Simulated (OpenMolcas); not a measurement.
**V⁴⁺ complex: multiconfigurational calculation**

System: V⁴⁺ with 6 ligands (Cl; octahedron, 2.47 Å), neutralised by 6 outer point charges of +0.33 e, whose field is part of the energies.
Method: state-averaged SS-CASPT2, IPEA shift 0.25, imaginary shift 0.2 hartree, closed shells 3s 3p of the metal and the valence shells of the ligands correlated, active space 1 electron in the shell 3d, basis ANO-RCC-VDZP on the metal and ANO-RCC-VDZP on the ligands, DKH2 scalar Hamiltonian, spin-orbit coupling by RASSI with atomic mean-field integrals (OpenMolcas).

**Input**
```
&GATEWAY
Coord
7

V 0.0 0.0 0.0
Cl 2.470000 0.000000 0.000000
Cl 0.000000 2.470000 0.000000
Cl -2.470000 0.000000 0.000000
Cl 0.000000 -2.470000 0.000000
Cl 0.000000 0.000000 2.470000
Cl 0.000000 0.000000 -2.470000
Basis=V.ANO-RCC-VDZP,Cl.ANO-RCC-VDZP
Group=XYZ
NoMove
AngMom=0.0 0.0 0.0
AMFI
RICD
XField
3 Angstrom 0
4.870000 0.000000 0.000000 0.333333
0.000000 4.870000 0.000000 0.333333
0.000000 0.000000 4.870000 0.333333
&SEWARD
&RASSCF
FileOrb=start.orb
Symmetry=1
Spin=2
nActEl=1 0 0
Inactive=30 33
Ras2=5 0
CIRoot=5 5 1
SDav=5
CIMx=300
Iter=150 100
PrWF=0.3
OrbListing=Nothing
MaxOrb=0
LevShft=1.0
>>> COPY $Project.JobIph JOB001
&RASSI
NrOfJobIphs=1 5
1 2 3 4 5
IphNames
JOB001
EJob
SpinOrbit
DIPRint=1.0
SOCoupling=1000.0
Subsets=2
Property=9
'ANGMOM' 1 'ANGMOM' 2 'ANGMOM' 3 'MLTPL  1' 1 'MLTPL  1' 2 'MLTPL  1' 3
'AMFI' 1 'AMFI' 2 'AMFI' 3
SOProperty=3
'ANGMOM' 1 'ANGMOM' 2 'ANGMOM' 3
>>> COPY JOB001 $Project.JobIph
&CASPT2
Multistate=5 1 2 3 4 5
NoMult
Frozen=17 18
IPEA=0.25
Imaginary=0.2
MaxIter=60
WThr=0.0 0.3 0.05
PrWF=0.5
NoMix
```

The file start.orb holds starting orbitals from an earlier step. A driver script formed the levels outside the program, from RASSI's spin-orbit matrix and the CASPT2 energies (for multi-state variants, the effective Hamiltonian), averaged over the components of each term or state. The log and the time are those of the CASPT2 step.

Hardware: 1 thread of Arm Neoverse V2, 24 GiB of memory available, shared host.

Command:
```bash
OMP_NUM_THREADS=1 MOLCAS_MEM=2457 MOLCAS_PROJECT=a pymolcas a.inp > a.log  # once for each step of the input, in one work folder
```

**Log (extracts)**
```
--- CASPT2 ---
Orbital specifications:
      -----------------------

      Symmetry species                           1   2
                                                ag  au
      Frozen orbitals                           17  18
      Inactive orbitals                         13  15
      Active orbitals                            5   0
      Secondary orbitals                        34  40
      Deleted orbitals                           0   0
      Number of basis functions                 69  73
Type of calculation                        SS-CASPT2
      Fock operator                              state-specific
      IPEA shift                                 0.25
      Real shift                                 0.00
      Imaginary shift                            0.20
      The input orbitals will be transformed to quasi-canonical
Reference energy:       -3714.3830231195
      E2 (Non-variational):      -1.3414845580
      Shift correction:          -0.0122428401
      E2 (Variational):          -1.3537273981
      Total energy:           -3715.7367505175
      Residual norm:              0.0000003258
      Reference weight:           0.63442
      Contributions to the CASPT2 correlation energy
      Active & Virtual Only:          0.0000000031
      One Inactive Excited:          -0.0660552660
      Two Inactive Excited:          -1.2754292952
Reference energy:       -3714.3830231193
      E2 (Non-variational):      -1.3414950497
      Shift correction:          -0.0122430402
      E2 (Variational):          -1.3537380899
      Total energy:           -3715.7367612091
      Residual norm:              0.0000003258
      Reference weight:           0.63441
      Contributions to the CASPT2 correlation energy
      Active & Virtual Only:          0.0000000031
      One Inactive Excited:          -0.0660657801
      Two Inactive Excited:          -1.2754292727
::    CASPT2 Root  1     Total energy:  -3715.73675052
::    CASPT2 Root  2     Total energy:  -3715.73676121
::    CASPT2 Root  3     Total energy:  -3715.73674478
::    CASPT2 Root  4     Total energy:  -3715.65381966
::    CASPT2 Root  5     Total energy:  -3715.65384543
```

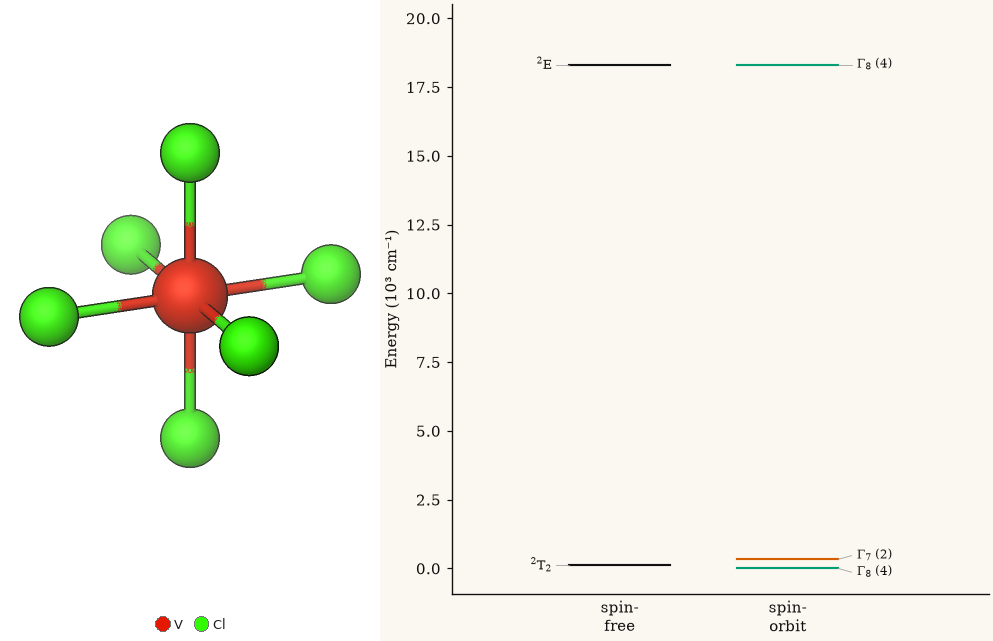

*V⁴⁺ (3d) with 6 ligands, Cl⁻, at 2.47 Å (arrangement: octahedron, Oh), neutralised by outer point charges of +0.33 e, and its levels. Labels give the representation in O, Td, D4 or D3 as the site allows (double group for half-integer spin) where it could be assigned and, in brackets, the degeneracy; spin-free states, where drawn, share the zero of the spin-orbit levels.*

The ground level is Γ₈, 4-fold degenerate, 100 % from states of spin multiplicity 2. The next level lies at 329 cm⁻¹ (Γ₇). The lowest spin-free state is ²T₂; of the same spin there follows at 18,200 cm⁻¹ (²E) above it. A ligand-field fit to the spin-free states gives |10Dq| = 18,200 cm⁻¹.

**Key numbers**

```
                                 quantity                value
                                  outcome            converged
      energy of the lowest spin-free term  −3715.73675 hartree
    energy of the lowest spin-orbit level  −3715.73726 hartree
                CASPT2 correlation energy      −1.3537 hartree
largest spread among components of a term             5.7 cm⁻¹
                  lowest reference weight                0.634
                                wall time                9.6 s
                              peak memory             0.18 GiB
```

**Notes**

To bear in mind: covalent bonds, ligand orbitals missing from the active space; distances are set from ionic radii, not optimised.
